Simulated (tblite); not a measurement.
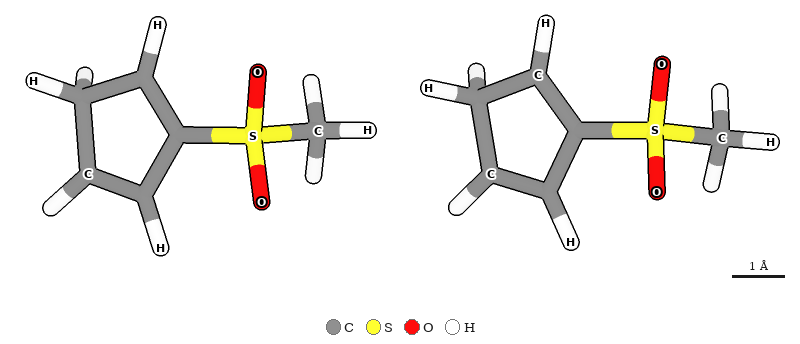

Two geometries of C$_{6}$H$_{8}$O$_{2}$S, drawn at one scale. One is the start of a relaxation, the other its converged end. Style: stick. Shown at a tilt.

Method: GFN2-xTB geometry optimisation, gas phase in tblite. 

**Which of the two is the end point?**

The right one is the relaxed one. The atom that moves furthest after the best rigid fit is an H atom (0.28 Å). By element the largest moves are H 0.28 Å, O 0.27 Å, C 0.16 Å, S 0.11 Å. Some distances before and after: C–S 1.717 → 1.780 Å, C–S 1.773 → 1.818 Å, C–H 1.092 → 1.073 Å, O–S 1.454 → 1.438 Å. Bond angles that change, for instance: H–C–H 109.5° → 106.8°, C–S–O 106.3° → 108.5°. Over 100 geometry steps the energy falls by 0.117 eV. The run took 0.71 s on 1 thread of Arm Neoverse V1, on a shared host.
